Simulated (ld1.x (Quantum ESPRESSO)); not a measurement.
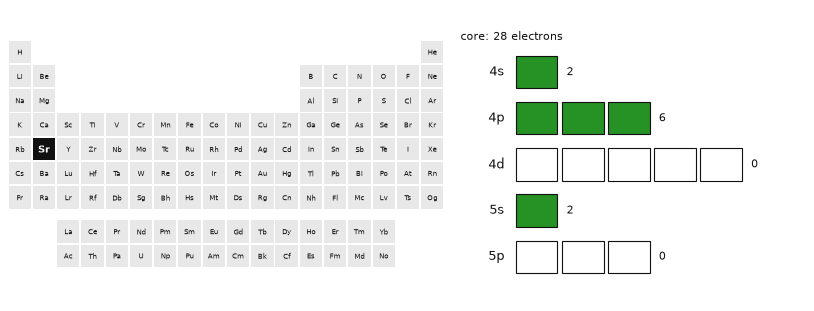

Left, the place of strontium in the periodic table; right, the valence shells of the reference configuration: a box for each of the 2l + 1 orbitals, shaded by the share of the shell that is filled, with the electron count at the right.

Sr: pseudopotential generation (part 1 of 2)

System: strontium (Sr, Z = 38), core [Ar] 3d10, reference valence 4s2 4p6 4d0 5s2 5p0, valence charge 10.
Method: ultrasoft potential, PBEsol, scalar-relativistic, made with ld1.x (Quantum ESPRESSO) 7.5.

The input:
```
 &input
   title='Sr', zed=38., rel=1, dft='PBESOL', iswitch=3,
   config='[Kr] 4d0 5s2 5p0',
   nld=3, rlderiv=4.20, eminld=-5.0, emaxld=5.0, deld=0.02
 /
 &inputp
   pseudotype=3, tm=.true., lloc=-1, rcloc=1.90,
   nlcc=.true., rcore=2.30,
   which_augfun='PSQ', rmatch_augfun_nc=.true.,
   file_pseudopw='Sr.UPF', file_wfcaegen='ae.wfc', file_wfcncgen='nc.wfc', file_beta='beta', file_chi='chi', file_wfcusgen='us.wfc'
 /
6
4S  1  0   2.00   0.00  1.85  2.45  0.0
5S  2  0   2.00   0.00  1.85  2.45  0.0
4P  2  1   6.00   0.00  2.30  2.70  0.0
5P  3  1   0.00   0.00  2.30  2.70  0.0
4D  3  2   0.00   0.00  2.95  3.85  0.0
4D  3  2   0.00   0.40  2.95  3.85  0.0
 &test
   configts(1)='4s2 4p6 4d0 5s2 5p0'
 /
```

Input of the test run:
```
 &input
   title='Sr', zed=38., rel=1, dft='PBESOL', iswitch=2,
   config='[Kr] 4d0 5s2 5p0'
 /
 &test
   file_pseudo='Sr.UPF', nconf=8,
   configts(1)='4s2 4p6 4d0 5s2 5p0',
   configts(2)='4s2 4p6 4d0 5s1 5p0',
   configts(3)='4s2 4p6 4d0 5s0 5p0',
   configts(4)='4s2 4p6 4d0 5s1.5 5p0',
   configts(5)='4s2 4p6 4d0.5 5s1.5 5p0',
   configts(6)='4s1 4p6 4d0 5s2 5p0',
   configts(7)='4s2 4p6 4d1 5s1 5p0',
   configts(8)='4s2 4p6 4d0 5s0 5p2'
 /
```

Hardware: 1 CPU thread, shared host.

Launched with:
```bash
ld1.x < Sr.in > Sr.out
```

The program's output:
```
     Program LD1 v.7.5
     --------------------------- All-electron run ----------------------------

     Sr
     scalar relativistic calculation

     atomic number is 38.00
     dft =PBESOL   lsd =0 sic =0 latt =0  beta=0.20 tr2=1.0E-14
     Exchange-correlation= PBESOL
                           (   1   4  10   8   0   0   0)
     mesh =1221 r(mesh) = 100.72700 a.u. xmin = -7.00 dx = 0.01250
     1 Ry =  13.60569312 eV, c = 137.03599908

     n l     nl                  e(Ry)          e(Ha)          e(eV)
     1 0     1S 1( 2.00)     -1170.5637      -585.2818    -15926.3302
     2 0     2S 1( 2.00)      -158.5098       -79.2549     -2156.6360
     2 1     2P 1( 6.00)      -140.8774       -70.4387     -1916.7345
     3 0     3S 1( 2.00)       -24.4965       -12.2482      -333.2913
     3 1     3P 1( 6.00)       -18.8081        -9.4041      -255.8975
     4 0     4S 1( 2.00)        -3.0042        -1.5021       -40.8743
     4 1     4P 1( 6.00)        -1.6763        -0.8381       -22.8068
     3 2     3D 1(10.00)        -9.4090        -4.7045      -128.0156
     4 2     4D 1( 0.00)        -0.0946        -0.0473        -1.2873
     5 0     5S 1( 2.00)        -0.2599        -0.1299        -3.5360
     5 1     5P 1( 0.00)        -0.0932        -0.0466        -1.2683

     final scf error:  1.2E-15 reached in  28 iterations

     Etot =   -6355.151999 Ry,   -3177.575999 Ha,  -86466.247847 eV

     Ekin =    6516.559760 Ry,    3258.279880 Ha,   88662.312306 eV
     Encl =  -15309.427259 Ry,   -7654.713629 Ha, -208295.369173 eV
     Eh   =    2643.667896 Ry,    1321.833948 Ha,   35968.934117 eV
     Exc  =    -205.952396 Ry,    -102.976198 Ha,   -2802.125097 eV

     normalization and overlap integrals

     s(1S/1S) =  1.000000  <r> =   0.0392  <r2> =    0.0021  r(max) =   0.0257
     s(2S/2S) =  1.000000  <r> =   0.1726  <r2> =    0.0351  r(max) =   0.1459
     s(2P/2P) =  1.000000  <r> =   0.1504  <r2> =    0.0277  r(max) =   0.1165
     s(3S/3S) =  1.000000  <r> =   0.4925  <r2> =    0.2784  r(max) =   0.4382
     s(3P/3P) =  1.000000  <r> =   0.4988  <r2> =    0.2905  r(max) =   0.4328
     s(4S/4S) =  1.000000  <r> =   1.3568  <r2> =    2.0936  r(max) =   1.1911
     s(4P/4P) =  1.000000  <r> =   1.5677  <r2> =    2.8362  r(max) =   1.3330
     s(3D/3D) =  1.000000  <r> =   0.4984  <r2> =    0.3030  r(max) =   0.3772
     s(4D/4D) =  1.000000  <r> =   3.5091  <r2> =   15.9991  r(max) =   2.1168
     s(5S/5S) =  1.000000  <r> =   4.3154  <r2> =   21.2091  r(max) =   3.6690
     s(5P/5P) =  1.000000  <r> =   5.8619  <r2> =   39.6370  r(max) =   4.8303

     ------------------------ End of All-electron run ------------------------

     --------------------- Generating US pseudopotential ---------------------

      Generating local potential from pseudized AE potential:
      Matching radius rcloc =   1.9000

      Local pseudo, rcloc= 1.892 Estimated cut-off energy=     6.92 Ry

      Computing core charge for nlcc:

       r > 2.31 : true rho core
       r < 2.31 : rho core = a sin(br)/r    a=   0.00  b=   1.27

      Integrated core pseudo-charge :   0.00
      Wfc-us  4S rcutus= 2.429  Estimated cut-off energy=     9.48 Ry
      Wfc-us  5S rcutus= 2.429  Estimated cut-off energy=    19.44 Ry
      Wfc-us  4P rcutus= 2.684  Estimated cut-off energy=    11.89 Ry
      Wfc-us  5P rcutus= 2.684  Estimated cut-off energy=    22.32 Ry
      Wfc-us  4D rcutus= 3.809  Estimated cut-off energy=     7.85 Ry
      Wfc-us  4D rcutus= 3.809  Estimated cut-off energy=    13.95 Ry

     Q pseudized with Bessel functions
     Expected ecutrho=      90.6962 due to l1=  0   l2=  2

     ------------------- End of pseudopotential generation -------------------

     --------------------------- All-electron run ----------------------------

     Sr
     scalar relativistic calculation

     atomic number is 38.00
     dft =PBESOL   lsd =0 sic =0 latt =0  beta=0.20 tr2=1.0E-14
     Exchange-correlation= PBESOL
                           (   1   4  10   8   0   0   0)
     mesh =1221 r(mesh) = 100.72700 a.u. xmin = -7.00 dx = 0.01250
     1 Ry =  13.60569312 eV, c = 137.03599908

     n l     nl                  e(Ry)          e(Ha)          e(eV)
     1 0     1S 1( 2.00)     -1170.5637      -585.2818    -15926.3302
     2 0     2S 1( 2.00)      -158.5098       -79.2549     -2156.6360
     2 1     2P 1( 6.00)      -140.8774       -70.4387     -1916.7345
     3 0     3S 1( 2.00)       -24.4965       -12.2482      -333.2913
     3 1     3P 1( 6.00)       -18.8081        -9.4041      -255.8975
     4 0     4S 1( 2.00)        -3.0042        -1.5021       -40.8743
     4 1     4P 1( 6.00)        -1.6763        -0.8381       -22.8068
     3 2     3D 1(10.00)        -9.4090        -4.7045      -128.0156
     4 2     4D 1( 0.00)        -0.0946        -0.0473        -1.2873
     5 0     5S 1( 2.00)        -0.2599        -0.1299        -3.5360
     5 1     5P 1( 0.00)        -0.0932        -0.0466        -1.2683

     final scf error:  1.2E-15 reached in  28 iterations

     Etot =   -6355.151999 Ry,   -3177.575999 Ha,  -86466.247847 eV

     Ekin =    6516.559760 Ry,    3258.279880 Ha,   88662.312306 eV
     Encl =  -15309.427259 Ry,   -7654.713629 Ha, -208295.369173 eV
     Eh   =    2643.667896 Ry,    1321.833948 Ha,   35968.934117 eV
     Exc  =    -205.952396 Ry,    -102.976198 Ha,   -2802.125097 eV

     normalization and overlap integrals

     s(1S/1S) =  1.000000  <r> =   0.0392  <r2> =    0.0021  r(max) =   0.0257
     s(2S/2S) =  1.000000  <r> =   0.1726  <r2> =    0.0351  r(max) =   0.1459
     s(2P/2P) =  1.000000  <r> =   0.1504  <r2> =    0.0277  r(max) =   0.1165
     s(3S/3S) =  1.000000  <r> =   0.4925  <r2> =    0.2784  r(max) =   0.4382
     s(3P/3P) =  1.000000  <r> =   0.4988  <r2> =    0.2905  r(max) =   0.4328
     s(4S/4S) =  1.000000  <r> =   1.3568  <r2> =    2.0936  r(max) =   1.1911
     s(4P/4P) =  1.000000  <r> =   1.5677  <r2> =    2.8362  r(max) =   1.3330
     s(3D/3D) =  1.000000  <r> =   0.4984  <r2> =    0.3030  r(max) =   0.3772
     s(4D/4D) =  1.000000  <r> =   3.5091  <r2> =   15.9991  r(max) =   2.1168
     s(5S/5S) =  1.000000  <r> =   4.3154  <r2> =   21.2091  r(max) =   3.6690
     s(5P/5P) =  1.000000  <r> =   5.8619  <r2> =   39.6370  r(max) =   4.8303

     ------------------------ End of All-electron run ------------------------

     Computing logarithmic derivative in   4.18365
     Message from routine run_pseudo:
     Warning: convergence not achieved
     Computing logarithmic derivative in   4.18365
     Computing the partial wave expansion
     R is outside the sphere for l=    0 j= 0.00
     R is outside the sphere for l=    0 j= 0.00
     R is outside the sphere for l=    1 j= 0.00
     R is outside the sphere for l=    1 j= 0.00
     R is outside the sphere for l=    2 j= 0.00
     R is outside the sphere for l=    2 j= 0.00

     ---------------------- Testing the pseudopotential ----------------------

     Sr
     scalar relativistic calculation

     atomic number is 38.00   valence charge is 10.00
     dft =PBESOL   lsd =0 sic =0 latt =0  beta=0.20 tr2=1.0E-14
     mesh =1221 r(mesh) = 100.72700 xmin = -7.00 dx = 0.01250

     n l     nl             e AE (Ry)        e PS (Ry)    De AE-PS (Ry)
     1 0     4S   1( 2.00)       -3.00421       -3.00418       -0.00002
     2 1     4P   1( 6.00)       -1.67627       -1.67625       -0.00002
     3 2     4D   1( 0.00)       -0.09461       -0.09461       -0.00001
     2 0     5S   1( 2.00)       -0.25989       -0.25988       -0.00000
     3 1     5P   1( 0.00)       -0.09321       -0.09321       -0.00000

     eps = 7.8E-12  iter =201

     Etot =   -6355.151999 Ry,   -3177.575999 Ha,  -86466.247847 eV
     Etotps =   -61.876834 Ry,     -30.938417 Ha,    -841.877218 eV

     Ekin =      13.949124 Ry,       6.974562 Ha,     189.787495 eV
     Encl =    -124.325438 Ry,     -62.162719 Ha,   -1691.533756 eV
     Ehrt =      47.783201 Ry,      23.891601 Ha,     650.123574 eV
     Ecxc =      -8.202403 Ry,      -4.101202 Ha,    -111.599381 eV
     (Ecc =      -0.000428 Ry,      -0.000214 Ha,      -0.005830 eV)
     Epseu=       8.918682 Ry,       4.459341 Ha,     121.344849 eV

     ---------------------- End of pseudopotential test ----------------------
```

Output of the test run (extracts):
```
     ---------------------- Testing the pseudopotential ----------------------

     Sr
     scalar relativistic calculation

     atomic number is 38.00   valence charge is 10.00
     dft =PBESOL   lsd =0 sic =0 latt =0  beta=0.20 tr2=1.0E-14
     mesh =1221 r(mesh) = 100.72700 xmin = -7.00 dx = 0.01250

     n l     nl             e AE (Ry)        e PS (Ry)    De AE-PS (Ry)
     1 0     4S   1( 2.00)       -3.00421       -3.00418       -0.00002
     2 1     4P   1( 6.00)       -1.67627       -1.67625       -0.00002
     3 2     4D   1( 0.00)       -0.09461       -0.09461       -0.00001
     2 0     5S   1( 2.00)       -0.25989       -0.25988       -0.00000
     3 1     5P   1( 0.00)       -0.09321       -0.09321       -0.00000

     eps = 3.0E-12  iter =201

     Etot =   -6355.151999 Ry,   -3177.575999 Ha,  -86466.247847 eV
     Etotps =   -61.876834 Ry,     -30.938417 Ha,    -841.877218 eV

     Ekin =      13.949124 Ry,       6.974562 Ha,     189.787495 eV
     Encl =    -124.325438 Ry,     -62.162719 Ha,   -1691.533756 eV
     Ehrt =      47.783201 Ry,      23.891601 Ha,     650.123574 eV
     Ecxc =      -8.202403 Ry,      -4.101202 Ha,    -111.599381 eV
     (Ecc =      -0.000428 Ry,      -0.000214 Ha,      -0.005830 eV)
     Epseu=       8.918682 Ry,       4.459341 Ha,     121.344849 eV

     ---------------------- End of pseudopotential test ----------------------

     ---------------------- Testing the pseudopotential ----------------------

     Sr
     scalar relativistic calculation

     atomic number is 38.00   valence charge is 10.00
     dft =PBESOL   lsd =0 sic =0 latt =0  beta=0.20 tr2=1.0E-14
     mesh =1221 r(mesh) = 100.72700 xmin = -7.00 dx = 0.01250

     n l     nl             e AE (Ry)        e PS (Ry)    De AE-PS (Ry)
     1 0     4S   1( 2.00)       -3.47093       -3.46904       -0.00189
     2 1     4P   1( 6.00)       -2.13993       -2.13839       -0.00154
     3 2     4D   1( 0.00)       -0.49912       -0.49274       -0.00638  !
     2 0     5S   1( 1.00)       -0.61304       -0.61298       -0.00006
     3 1     5P   1( 0.00)       -0.39695       -0.39688       -0.00006

     eps = 2.3E-12  iter =201

     Etot =   -6354.718679 Ry,   -3177.359339 Ha,  -86460.352225 eV
     Etotps =   -61.443506 Ry,     -30.721753 Ha,    -835.981488 eV
     dEtot_ae =       0.433320 Ry
     dEtot_ps =       0.433328 Ry,   Delta E=      -0.000008 Ry

     Ekin =      13.402590 Ry,       6.701295 Ha,     182.351521 eV
     Encl =    -119.653328 Ry,     -59.826664 Ha,   -1627.966468 eV
     Ehrt =      43.462525 Ry,      21.731263 Ha,     591.337780 eV
     Ecxc =      -7.918545 Ry,      -3.959272 Ha,    -107.737293 eV
     (Ecc =      -0.000428 Ry,      -0.000214 Ha,      -0.005830 eV)
     Epseu=       9.263253 Ry,       4.631626 Ha,     126.032974 eV

     ---------------------- End of pseudopotential test ----------------------

     ---------------------- Testing the pseudopotential ----------------------

     Sr
     scalar relativistic calculation

     atomic number is 38.00   valence charge is 10.00
     dft =PBESOL   lsd =0 sic =0 latt =0  beta=0.20 tr2=1.0E-14
     mesh =1221 r(mesh) = 100.72700 xmin = -7.00 dx = 0.01250

     n l     nl             e AE (Ry)        e PS (Ry)    De AE-PS (Ry)
     1 0     4S   1( 2.00)       -4.02085       -4.01458       -0.00627  !
     2 1     4P   1( 6.00)       -2.68309       -2.67787       -0.00522  !
     3 2     4D   1( 0.00)       -0.97145       -0.95433       -0.01712  !
     2 0     5S   1( 0.00)       -0.98707       -0.98657       -0.00050
     3 1     5P   1( 0.00)       -0.71123       -0.71167        0.00044

     eps = 1.7E-12  iter =201

     Etot =   -6353.917910 Ry,   -3176.958955 Ha,  -86449.457214 eV
     Etotps =   -60.642905 Ry,     -30.321453 Ha,    -825.088757 eV
     dEtot_ae =       1.234089 Ry
     dEtot_ps =       1.233929 Ry,   Delta E=       0.000160 Ry

     Ekin =      12.222227 Ry,       6.111113 Ha,     166.291865 eV
     Encl =    -114.149754 Ry,     -57.074877 Ha,   -1553.086518 eV
     Ehrt =      38.860840 Ry,      19.430420 Ha,     528.728657 eV
     Ecxc =      -7.639911 Ry,      -3.819955 Ha,    -103.946278 eV
     (Ecc =      -0.000428 Ry,      -0.000214 Ha,      -0.005830 eV)
     Epseu=      10.063693 Ry,       5.031846 Ha,     136.923517 eV

     ---------------------- End of pseudopotential test ----------------------

     ---------------------- Testing the pseudopotential ----------------------

     Sr
     scalar relativistic calculation

     atomic number is 38.00   valence charge is 10.00
     dft =PBESOL   lsd =0 sic =0 latt =0  beta=0.20 tr2=1.0E-14
     mesh =1221 r(mesh) = 100.72700 xmin = -7.00 dx = 0.01250

     n l     nl             e AE (Ry)        e PS (Ry)    De AE-PS (Ry)
     1 0     4S   1( 2.00)       -3.22590       -3.22517       -0.00073
     2 1     4P   1( 6.00)       -1.89677       -1.89617       -0.00059
     3 2     4D   1( 0.00)       -0.28677       -0.28468       -0.00208
     2 0     5S   1( 1.50)       -0.43179       -0.43177       -0.00002
     3 1     5P   1( 0.00)       -0.23991       -0.23987       -0.00004

     eps = 2.9E-12  iter =201

     Etot =   -6354.979599 Ry,   -3177.489799 Ha,  -86463.902224 eV
     Etotps =   -61.704424 Ry,     -30.852212 Ha,    -839.531452 eV
     dEtot_ae =       0.172400 Ry
     dEtot_ps =       0.172411 Ry,   Delta E=      -0.000010 Ry

     Ekin =      13.742338 Ry,       6.871169 Ha,     186.974035 eV
     Encl =    -122.106523 Ry,     -61.053261 Ha,   -1661.343875 eV
     Ehrt =      45.677024 Ry,      22.838512 Ha,     621.467566 eV
     Ecxc =      -8.063393 Ry,      -4.031697 Ha,    -109.708051 eV
     (Ecc =      -0.000428 Ry,      -0.000214 Ha,      -0.005830 eV)
     Epseu=       9.046130 Ry,       4.523065 Ha,     123.078873 eV

     ---------------------- End of pseudopotential test ----------------------
```

(Continued in part 2.) Outcome of the run: generated, but the overlap operator is not positive, so unusable.

Run time: the run behind this needed 3.8 s of wall time on one thread (processor not recorded).
